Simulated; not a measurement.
# Resistivity from frozen vibrations: Mg(0001) with 2 thermally displaced layers, 2x2, part 2 of 2

Aim: the resistivity of Mg at 80 K from frozen thermal displacements between perfect leads.

unnamed code; plane-wave DFT, PBE, PAW files; ballistic transport by layer matching (Landauer), zero bias; PAW set soft_1.

So far, open channels per spin nearest the Fermi level: step 2 (with 2 displaced layers) 3.77.

## (3) With 6 displaced layers

Each atom of 6 layers is moved at random, by amounts drawn from a normal law 0.0686 Å wide in each direction from the Debye model (400 K) at 80 K. A fresh draw is used; the growth of the resistance with length is what counts.

System of this step: Mg(0001) with 6 thermally displaced layers, 2x2. The cell holds 64 atoms: 64 Mg. Its edges and angles: a = 6.419 Å, b = 6.419 Å, c = 41.683 Å, α = 90.0°, β = 90.0°, γ = 120.0°. It derives from Mg. Regions: lead, 40 atoms (40 Mg); scattering region, 24 atoms (24 Mg). The structure is stacked along c, and the current runs across the ab planes.

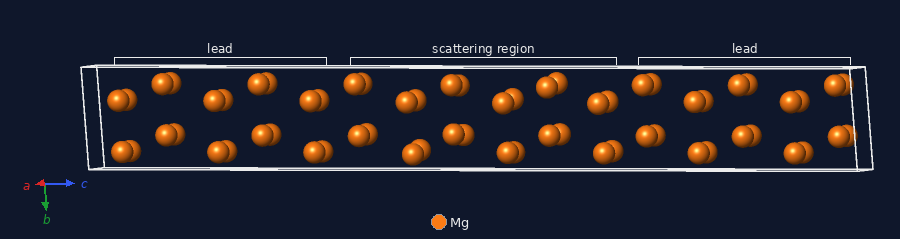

The cell of this step (magnesium orange).

input.yaml

```yaml
crystal:
  lattice:
    - [6.41854, 0.0, 0.0]
    - [-3.20927, 5.5586186952, 0.0]
    - [0.0, 0.0, 41.68264]
  atoms:
    - { symbol: Mg, position: [0.1666666667, 0.3333333333, 0.03125] }
    - { symbol: Mg, position: [0.1666666667, 0.8333333333, 0.03125] }
    - { symbol: Mg, position: [0.6666666667, 0.3333333333, 0.03125] }
    - { symbol: Mg, position: [0.6666666667, 0.8333333333, 0.03125] }
    - { symbol: Mg, position: [0.3333333333, 0.1666666667, 0.09375] }
    - { symbol: Mg, position: [0.3333333333, 0.6666666667, 0.09375] }
    - { symbol: Mg, position: [0.8333333333, 0.1666666667, 0.09375] }
    - { symbol: Mg, position: [0.8333333333, 0.6666666667, 0.09375] }
    - { symbol: Mg, position: [0.1666666667, 0.3333333333, 0.15625] }
    - { symbol: Mg, position: [0.1666666667, 0.8333333333, 0.15625] }
    - { symbol: Mg, position: [0.6666666667, 0.3333333333, 0.15625] }
    - { symbol: Mg, position: [0.6666666667, 0.8333333333, 0.15625] }
    - { symbol: Mg, position: [0.3333333333, 0.1666666667, 0.21875] }
    - { symbol: Mg, position: [0.3333333333, 0.6666666667, 0.21875] }
    - { symbol: Mg, position: [0.8333333333, 0.1666666667, 0.21875] }
    - { symbol: Mg, position: [0.8333333333, 0.6666666667, 0.21875] }
    - { symbol: Mg, position: [0.1666666667, 0.3333333333, 0.28125] }
    - { symbol: Mg, position: [0.1666666667, 0.8333333333, 0.28125] }
    - { symbol: Mg, position: [0.6666666667, 0.3333333333, 0.28125] }
    - { symbol: Mg, position: [0.6666666667, 0.8333333333, 0.28125] }
    - { symbol: Mg, position: [0.3435661184, 0.1678265026, 0.3425267814] }
    - { symbol: Mg, position: [0.320661927, 0.6610196731, 0.3441122691] }
    - { symbol: Mg, position: [0.821256052, 0.1640860539, 0.3434880401] }
    - { symbol: Mg, position: [0.8404359742, 0.6693149303, 0.3443346657] }
    - { symbol: Mg, position: [0.1588814971, 0.3317342814, 0.4075398108] }
    - { symbol: Mg, position: [0.1748562149, 0.8178001593, 0.4087407351] }
    - { symbol: Mg, position: [0.6858658303, 0.3429724233, 0.4066850873] }
    - { symbol: Mg, position: [0.6723064971, 0.8513210302, 0.4094750529] }
    - { symbol: Mg, position: [0.3606946433, 0.1828911881, 0.4693379688] }
    - { symbol: Mg, position: [0.3203959252, 0.6666117157, 0.4698300446] }
    - { symbol: Mg, position: [0.8220055294, 0.1715413134, 0.4694572196] }
    - { symbol: Mg, position: [0.833465731, 0.6520581256, 0.4676613548] }
    - { symbol: Mg, position: [0.1547877384, 0.3189014105, 0.5341116399] }
    - { symbol: Mg, position: [0.1633975112, 0.8373918532, 0.5308245917] }
    - { symbol: Mg, position: [0.691729517, 0.3496227134, 0.5322920033] }
    - { symbol: Mg, position: [0.6434448419, 0.8339752182, 0.5323748131] }
    - { symbol: Mg, position: [0.340248292, 0.1590435069, 0.5967476065] }
    - { symbol: Mg, position: [0.3151449113, 0.6585053521, 0.5952883614] }
    - { symbol: Mg, position: [0.8462092676, 0.1913703153, 0.5940601552] }
    - { symbol: Mg, position: [0.8242391404, 0.6620086409, 0.5919548264] }
    - { symbol: Mg, position: [0.1569043746, 0.3411107613, 0.6572061446] }
    - { symbol: Mg, position: [0.1758431972, 0.8240237122, 0.6590289505] }
    - { symbol: Mg, position: [0.6733079445, 0.3527569116, 0.6555379728] }
    - { symbol: Mg, position: [0.6603494163, 0.8364149518, 0.6579469655] }
    - { symbol: Mg, position: [0.3333333333, 0.1666666667, 0.71875] }
    - { symbol: Mg, position: [0.3333333333, 0.6666666667, 0.71875] }
    - { symbol: Mg, position: [0.8333333333, 0.1666666667, 0.71875] }
    - { symbol: Mg, position: [0.8333333333, 0.6666666667, 0.71875] }
    - { symbol: Mg, position: [0.1666666667, 0.3333333333, 0.78125] }
    - { symbol: Mg, position: [0.1666666667, 0.8333333333, 0.78125] }
    - { symbol: Mg, position: [0.6666666667, 0.3333333333, 0.78125] }
    - { symbol: Mg, position: [0.6666666667, 0.8333333333, 0.78125] }
    - { symbol: Mg, position: [0.3333333333, 0.1666666667, 0.84375] }
    - { symbol: Mg, position: [0.3333333333, 0.6666666667, 0.84375] }
    - { symbol: Mg, position: [0.8333333333, 0.1666666667, 0.84375] }
    - { symbol: Mg, position: [0.8333333333, 0.6666666667, 0.84375] }
    - { symbol: Mg, position: [0.1666666667, 0.3333333333, 0.90625] }
    - { symbol: Mg, position: [0.1666666667, 0.8333333333, 0.90625] }
    - { symbol: Mg, position: [0.6666666667, 0.3333333333, 0.90625] }
    - { symbol: Mg, position: [0.6666666667, 0.8333333333, 0.90625] }
    - { symbol: Mg, position: [0.3333333333, 0.1666666667, 0.96875] }
    - { symbol: Mg, position: [0.3333333333, 0.6666666667, 0.96875] }
    - { symbol: Mg, position: [0.8333333333, 0.1666666667, 0.96875] }
    - { symbol: Mg, position: [0.8333333333, 0.6666666667, 0.96875] }
kpoints:
  mp_grid: { grid: [4, 4, 1] }
hamiltonian:
  xc: pbe
  pseudopotentials: { kind: paw, paw: { folder: soft_1 } }
scf:
  occupations: { method: fermi_dirac, width: 0.1 }
output:
  transmission: { leads: [[0, 8]], kmesh: [8, 8], e_range: [-0.05, 0.05], de: 0.05 }
  write_potential: true
  write_density: true
  volumetric_format: npy
```

Run with:

```bash
dft run input.yaml --threads 4 --pin off --max-ram 15360MiB --backend cpu --events-out ev --progress --plain --runs-dir out
```

Numbers of over 12 decimals in the logs are rounded to 6 here.

Log:

```text
[...]
Crystal: 64 atoms, lattice volume = 1487.162 Å³
Basis set: ecut = 420 eV, 29155 PW (Γ)
Bands: 384, of which v1, the nominal top of the filled ones, is band 320 counted from 1 (319 counted from 0)
Symmetry: 1 space group operations
[...]
k-points: 10 of 16 (time reversal used)
[...]
SCF iter   1: F=—  HF=-123124.319128 eV  |F-HF|=—  |Δ(HF+E_count)|=         —  Δρ=1.33e-2  dr2=3.75e0  ethr=3.10e-3  ⟨swp⟩=8.6  Hψ=15353  notcnv=0  defer=24
[...]
SCF iter   8: F=-123123.902527 eV  HF=-123123.902527 eV  |F-HF|=3.68e-8  |Δ(HF+E_count)|=   6.87e-8  Δρ=6.83e-7  dr2=4.15e-8  ethr=1.56e-11  ⟨swp⟩=11.1  Hψ=13663  notcnv=0
SCF 1 converged in 8 iterations: F = -123123.902527 eV  dr2 = 4.15e-8
[...]
transmission: 218 of 2176 steps passed
transmission: 437 of 2176 steps passed
[...]
transmission: 2176 of 2176 steps passed
SCF converged after 8 iterations
Free energy (F): -123123.902527 eV
[...]
Internal energy: -123123.259281 eV  (E = F + TS)
E sigma→0 (E₀):  -123123.580904 eV
Entropy (-TS):   -0.643247 eV (-10.051 meV/atom)
Fermi energy:    5.516934 eV
[...]
--- Band table (eV; the first three rows and the last of 10) ---
  k-point 0: bands = [... 316 lower, 4.4103, 4.4231, 4.4343, 4.4441, 4.4497, 5.0479, 5.0569, 5.0591, ... 60 higher]
  k-point 1: bands = [... 316 lower, 4.9835, 5.0089, 5.2673, 5.2746, 5.6739, 5.6896, 5.6939, 5.6957, ... 60 higher]
  k-point 2: bands = [... 316 lower, 6.0096, 6.0316, 6.0356, 6.0573, 6.4823, 6.5087, 6.5356, 6.5615, ... 60 higher]
  k-point 9: bands = [... 316 lower, 5.9905, 6.0180, 6.0414, 6.0606, 6.4628, 6.5130, 6.5178, 6.5509, ... 60 higher]
--- Transmission ---
  basis      : 313 plane waves across, 64 finite elements along
  points     : 34, standing for a mesh of 8 x 8
[...]
channels       : 3.765625e0 a spin
[...]
junction   : crystal 0 to crystal 0, 0.70 to 37.17 Å
    transmission   : 3.639230e0 a spin
[...]
```

Elapsed: 12 min, on 4 threads of Arm Neoverse V2, shared host; peak memory 9.6 GiB.

Numbers from this step:

```
free energy                                   : -123123.9025 eV
energy at zero smearing                       : -123123.5809 eV
Fermi energy                                  : 5.517 eV
transmission per spin nearest the Fermi level : 3.639
step of the lead's potential                  : 5.1 meV
```

Per spin. The transmission, zone mean by energy, zero at the Fermi level:

| energy (eV) | transmission, zone mean |
| --- | --- |
| -0.0500 | 3.59 |
| 0.0000 | 3.64 |
| 0.0500 | 3.63 |

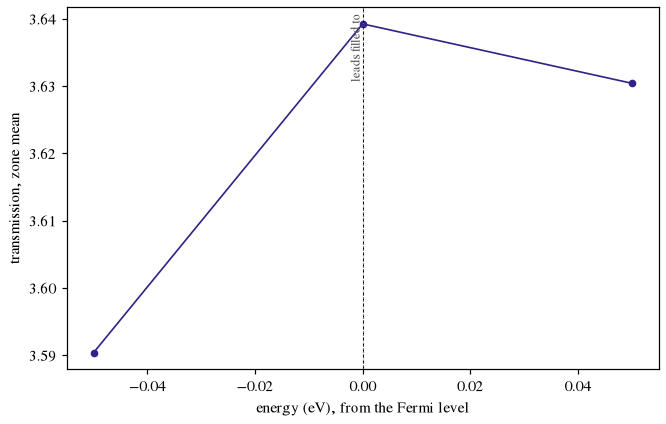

Transmission, zone mean, plotted against energy.

Over the solved energies the transmission per spin lies between 3.59 and 3.64, out of 3.77 channels of the lead on average (up to 3.77).

## (4) With 10 displaced layers

Each atom of 10 layers is moved at random, by amounts drawn from a normal law 0.0686 Å wide in each direction from the Debye model (400 K) at 80 K. A fresh draw is used; the growth of the resistance with length is what counts.

System of this step: Mg(0001) with 10 thermally displaced layers, 2x2. The cell holds 80 atoms: 80 Mg. Cell: a = 6.419 Å, b = 6.419 Å, c = 52.103 Å, α = 90.0°, β = 90.0°, γ = 120.0°. It derives from Mg. Regions: lead, 40 atoms (40 Mg); scattering region, 40 atoms (40 Mg). The structure is stacked along c, and the current runs across the ab planes.

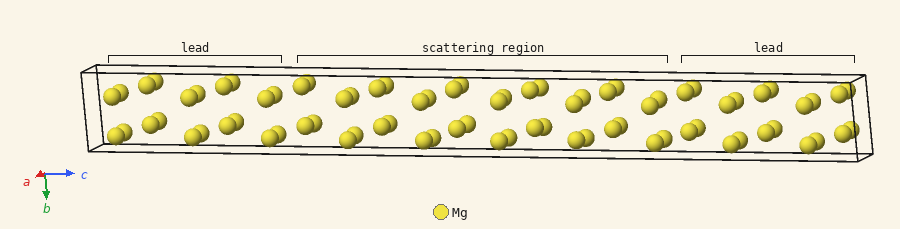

The cell of this step (magnesium yellow).

input.yaml

```yaml
crystal:
  lattice:
    - [6.41854, 0.0, 0.0]
    - [-3.20927, 5.5586186952, 0.0]
    - [0.0, 0.0, 52.1033]
  atoms:
    - { symbol: Mg, position: [0.1666666667, 0.3333333333, 0.025] }
    - { symbol: Mg, position: [0.1666666667, 0.8333333333, 0.025] }
    - { symbol: Mg, position: [0.6666666667, 0.3333333333, 0.025] }
    - { symbol: Mg, position: [0.6666666667, 0.8333333333, 0.025] }
    - { symbol: Mg, position: [0.3333333333, 0.1666666667, 0.075] }
    - { symbol: Mg, position: [0.3333333333, 0.6666666667, 0.075] }
    - { symbol: Mg, position: [0.8333333333, 0.1666666667, 0.075] }
    - { symbol: Mg, position: [0.8333333333, 0.6666666667, 0.075] }
    - { symbol: Mg, position: [0.1666666667, 0.3333333333, 0.125] }
    - { symbol: Mg, position: [0.1666666667, 0.8333333333, 0.125] }
    - { symbol: Mg, position: [0.6666666667, 0.3333333333, 0.125] }
    - { symbol: Mg, position: [0.6666666667, 0.8333333333, 0.125] }
    - { symbol: Mg, position: [0.3333333333, 0.1666666667, 0.175] }
    - { symbol: Mg, position: [0.3333333333, 0.6666666667, 0.175] }
    - { symbol: Mg, position: [0.8333333333, 0.1666666667, 0.175] }
    - { symbol: Mg, position: [0.8333333333, 0.6666666667, 0.175] }
    - { symbol: Mg, position: [0.1666666667, 0.3333333333, 0.225] }
    - { symbol: Mg, position: [0.1666666667, 0.8333333333, 0.225] }
    - { symbol: Mg, position: [0.6666666667, 0.3333333333, 0.225] }
    - { symbol: Mg, position: [0.6666666667, 0.8333333333, 0.225] }
    - { symbol: Mg, position: [0.3314417401, 0.1594429592, 0.2732347206] }
    - { symbol: Mg, position: [0.3214600096, 0.672868298, 0.2763026352] }
    - { symbol: Mg, position: [0.8249507202, 0.1534121569, 0.276149076] }
    - { symbol: Mg, position: [0.8152547488, 0.6578694988, 0.275817368] }
    - { symbol: Mg, position: [0.1450090144, 0.3381000004, 0.3242344591] }
    - { symbol: Mg, position: [0.1673672668, 0.8323993986, 0.3252660178] }
    - { symbol: Mg, position: [0.6694053183, 0.323977276, 0.3268702605] }
    - { symbol: Mg, position: [0.6796289994, 0.8437425185, 0.3265331645] }
    - { symbol: Mg, position: [0.3469548201, 0.1770801207, 0.3750994944] }
    - { symbol: Mg, position: [0.3172563486, 0.6650006064, 0.3739871843] }
    - { symbol: Mg, position: [0.8197267329, 0.1698552157, 0.3742516896] }
    - { symbol: Mg, position: [0.8158968978, 0.6537990939, 0.3753532838] }
    - { symbol: Mg, position: [0.1786564162, 0.3496485779, 0.4249816859] }
    - { symbol: Mg, position: [0.1864478203, 0.8506331665, 0.4265138189] }
    - { symbol: Mg, position: [0.6489744336, 0.348491685, 0.4254469993] }
    - { symbol: Mg, position: [0.6734842582, 0.8379131903, 0.4255037753] }
    - { symbol: Mg, position: [0.3345320541, 0.1622387296, 0.4724971158] }
    - { symbol: Mg, position: [0.327211819, 0.6567509741, 0.4764216837] }
    - { symbol: Mg, position: [0.8307630112, 0.1676965076, 0.4738817702] }
    - { symbol: Mg, position: [0.8278065925, 0.6665243825, 0.4730449868] }
    - { symbol: Mg, position: [0.1692249401, 0.332024713, 0.5234393856] }
    - { symbol: Mg, position: [0.1442082167, 0.8396628912, 0.5246083274] }
    - { symbol: Mg, position: [0.6595472167, 0.3304198782, 0.5273907996] }
    - { symbol: Mg, position: [0.6666688963, 0.8344019609, 0.5230427524] }
    - { symbol: Mg, position: [0.3565934082, 0.1779857761, 0.5764042726] }
    - { symbol: Mg, position: [0.339497094, 0.6779754969, 0.5754882308] }
    - { symbol: Mg, position: [0.8389459683, 0.1647890522, 0.573060106] }
    - { symbol: Mg, position: [0.8323899695, 0.6427949427, 0.5746842014] }
    - { symbol: Mg, position: [0.158048588, 0.3204674994, 0.6258069771] }
    - { symbol: Mg, position: [0.161831465, 0.8279436601, 0.6256842025] }
    - { symbol: Mg, position: [0.6701427636, 0.3504692704, 0.6254625763] }
    - { symbol: Mg, position: [0.6496055301, 0.8093468088, 0.6232787684] }
    - { symbol: Mg, position: [0.3446331113, 0.166042361, 0.674627358] }
    - { symbol: Mg, position: [0.3429781184, 0.6508425388, 0.674229172] }
    - { symbol: Mg, position: [0.8319009471, 0.1739003482, 0.6741266718] }
    - { symbol: Mg, position: [0.8168780302, 0.6468638333, 0.6759599512] }
    - { symbol: Mg, position: [0.1723410851, 0.3274562422, 0.7252149839] }
    - { symbol: Mg, position: [0.1499453662, 0.8275125435, 0.7268136241] }
    - { symbol: Mg, position: [0.6823683956, 0.3618364392, 0.7239639169] }
    - { symbol: Mg, position: [0.6716605644, 0.8309213651, 0.7257447151] }
    - { symbol: Mg, position: [0.3333333333, 0.1666666667, 0.775] }
    - { symbol: Mg, position: [0.3333333333, 0.6666666667, 0.775] }
    - { symbol: Mg, position: [0.8333333333, 0.1666666667, 0.775] }
    - { symbol: Mg, position: [0.8333333333, 0.6666666667, 0.775] }
    - { symbol: Mg, position: [0.1666666667, 0.3333333333, 0.825] }
    - { symbol: Mg, position: [0.1666666667, 0.8333333333, 0.825] }
    - { symbol: Mg, position: [0.6666666667, 0.3333333333, 0.825] }
    - { symbol: Mg, position: [0.6666666667, 0.8333333333, 0.825] }
    - { symbol: Mg, position: [0.3333333333, 0.1666666667, 0.875] }
    - { symbol: Mg, position: [0.3333333333, 0.6666666667, 0.875] }
    - { symbol: Mg, position: [0.8333333333, 0.1666666667, 0.875] }
    - { symbol: Mg, position: [0.8333333333, 0.6666666667, 0.875] }
    - { symbol: Mg, position: [0.1666666667, 0.3333333333, 0.925] }
    - { symbol: Mg, position: [0.1666666667, 0.8333333333, 0.925] }
    - { symbol: Mg, position: [0.6666666667, 0.3333333333, 0.925] }
    - { symbol: Mg, position: [0.6666666667, 0.8333333333, 0.925] }
    - { symbol: Mg, position: [0.3333333333, 0.1666666667, 0.975] }
    - { symbol: Mg, position: [0.3333333333, 0.6666666667, 0.975] }
    - { symbol: Mg, position: [0.8333333333, 0.1666666667, 0.975] }
    - { symbol: Mg, position: [0.8333333333, 0.6666666667, 0.975] }
kpoints:
  mp_grid: { grid: [4, 4, 1] }
hamiltonian:
  xc: pbe
  pseudopotentials: { kind: paw, paw: { folder: soft_1 } }
scf:
  occupations: { method: fermi_dirac, width: 0.1 }
output:
  transmission: { leads: [[0, 8]], kmesh: [8, 8], e_range: [-0.05, 0.05], de: 0.05 }
  write_potential: true
  write_density: true
  volumetric_format: npy
```

Log:

```text
[...]
Crystal: 80 atoms, lattice volume = 1858.953 Å³
Basis set: ecut = 420 eV, 36475 PW (Γ)
Bands: 480, of which v1, the nominal top of the filled ones, is band 400 counted from 1 (399 counted from 0)
Symmetry: 1 space group operations
[...]
k-points: 10 of 16 (time reversal used)
[...]
SCF iter   1: F=—  HF=-153905.164604 eV  |F-HF|=—  |Δ(HF+E_count)|=         —  Δρ=1.33e-2  dr2=4.73e0  ethr=3.10e-3  ⟨swp⟩=8.5  Hψ=19657  notcnv=0  defer=54
[...]
SCF iter   8: F=-153904.626636 eV  HF=-153904.626636 eV  |F-HF|=3.15e-8  |Δ(HF+E_count)|=   7.05e-8  Δρ=6.46e-7  dr2=3.73e-8  ethr=1.25e-11  ⟨swp⟩=10.8  Hψ=16788  notcnv=0
SCF 1 converged in 8 iterations: F = -153904.626636 eV  dr2 = 3.73e-8
[...]
transmission: 276 of 2754 steps passed
transmission: 552 of 2754 steps passed
[...]
transmission: 2754 of 2754 steps passed
SCF converged after 8 iterations
Free energy (F): -153904.626636 eV
[...]
Internal energy: -153903.738647 eV  (E = F + TS)
E sigma→0 (E₀):  -153904.182641 eV
Entropy (-TS):   -0.887989 eV (-11.100 meV/atom)
Fermi energy:    5.487039 eV
[...]
--- Band table (eV; the first three rows and the last of 10) ---
  k-point 0: bands = [... 396 lower, 4.4084, 4.4387, 4.4430, 4.4484, 4.4584, 5.0316, 5.0456, 5.0479, ... 76 higher]
  k-point 1: bands = [... 396 lower, 4.9699, 4.9794, 5.4304, 5.4455, 5.4700, 5.4759, 5.5620, 5.5676, ... 76 higher]
  k-point 2: bands = [... 396 lower, 6.1500, 6.1810, 6.1936, 6.2164, 6.2639, 6.2716, 6.3085, 6.3220, ... 76 higher]
  k-point 9: bands = [... 396 lower, 6.1732, 6.1770, 6.1837, 6.1918, 6.2670, 6.2789, 6.3025, 6.3229, ... 76 higher]
--- Transmission ---
  basis      : 313 plane waves across, 81 finite elements along
  points     : 34, standing for a mesh of 8 x 8
[...]
channels       : 3.765625e0 a spin
[...]
junction   : crystal 0 to crystal 0, 0.70 to 47.59 Å
    transmission   : 3.525860e0 a spin
[...]
```

Elapsed: 16 min, on 4 threads; peak memory 9.8 GiB; 63 min of CPU time.

Numbers from this step:

```yaml
free_energy: -153904.6266 eV
energy_at_zero_smearing: -153904.1826 eV
fermi_energy: 5.487 eV
transmission_per_spin_nearest_the_fermi_level: 3.526
step_of_the_lead_s_potential: 1.2 meV
```

Per spin. Table of transmission, zone mean by energy, zero at the Fermi level:

| energy (eV) | transmission, zone mean |
| --- | --- |
| -0.0500 | 3.35 |
| 0.0000 | 3.53 |
| 0.0500 | 3.56 |

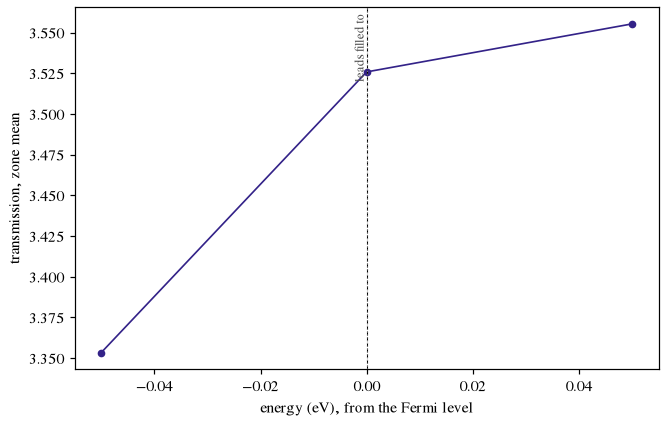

Transmission, zone mean, plotted against energy.

Over the solved energies the transmission per spin lies between 3.35 and 3.56, out of 3.70 channels of the lead on average (up to 3.77).

## (5) Resistance against length

This step: plane-wave DFT, PBE, PAW files; ballistic transport by layer matching (Landauer), zero bias; resistivity from the slope of the area resistance; PAW set soft_1.

Numbers from this step:

```
resistivity           : 3.337 µΩ cm
intercept             : -0.005343 fΩ m²
scatter about the fit : 0.001678 fΩ m²
```

Resistance, by row:

| run | length (Å) | T | channels N | RA (fΩ m²) |
| --- | --- | --- | --- | --- |
| n2 | 5.21 | 3.702 | 3.734 | 0.01086 |
| n6 | 15.63 | 3.62 | 3.766 | 0.04919 |
| n10 | 26.05 | 3.478 | 3.703 | 0.0804 |

Area resistance against length of the displaced region:

| length of the displaced region (Å) | area resistance (fΩ m²) |
| --- | --- |
| 5.21 | 0.0109 |
| 15.63 | 0.0492 |
| 26.05 | 0.0804 |

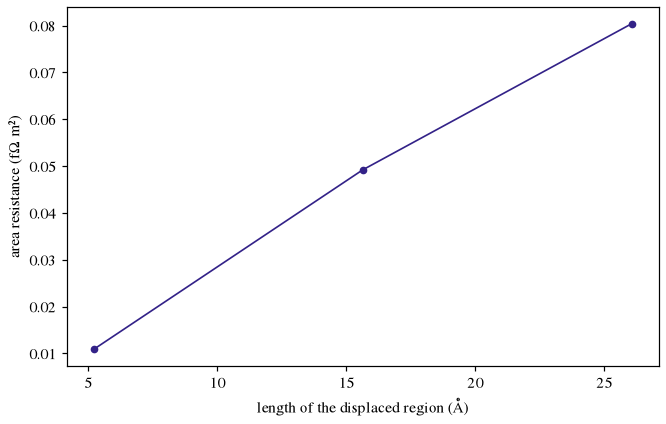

Area resistance against length of the displaced region.

The area resistance goes from 0.011 to 0.080 fΩ m² between 5.2 and 26.1 Å, a slope of 3.3 µΩ cm.

By hand from the end points: (0.08040 − 0.01086) fΩ m² / (26.05 − 5.21) Å = 3.3 µΩ cm, since 1 fΩ m² per Å is 1000 µΩ cm.

## (6) What came out

| Quantity | Value |
| --- | --- |
| resistivity from the slope | 3.34 µΩ cm |
| area resistance over 5.21 Å | 0.0109 fΩ m² |
| area resistance over 15.6 Å | 0.0492 fΩ m² |
| area resistance over 26.1 Å | 0.0804 fΩ m² |

The slope gives 3.3 µΩ cm. The points scatter by 0.0017 fΩ m² about the line, with one random draw a length in a 2x2 cell, so the slope is a rough value. The mean square of the displacements drawn is 0.73, 0.99 and 0.93 of the nominal one at the three lengths; with each resistance scaled back by that, the slope is 3.5 µΩ cm, the value used below. The lead's own channel count moves between the runs (3.73, 3.77 and 3.70), which shifts RA and the slope too. The current runs along the hexagonal axis, while the measured value below is not for that direction. Read with a model of isotropic scattering on a spherical Fermi surface and the lead's 0.81×10¹⁵ S/m², this slope means a mean free path near 327 Å; over these lengths the model's slope is 1.22 times its bulk resistivity, which would be 2.8 µΩ cm. This far under the Debye temperature the model doesn't describe a real metal: frozen displacements count zero-point motion as scattering and turn electrons through all angles, while in the metal the short-wave phonons freeze out. The measured value is 0.557 µΩ cm (CRC Handbook of Chemistry and Physics, 84th ed., 2003, Electrical Resistivity of Pure Metals); the scaled slope is 6.2 times that and the corrected value 5.1: clearly high.

[Logs are printed without paths, hosts, clocks, repeated set-up lines and the standing remarks that a program may print on its own settings, such as how far it seeks lower states.]

[Hosts, paths, dates, database ids (printed as entryN), source tags and the programs' standing remarks are cut or masked in the printed files.]
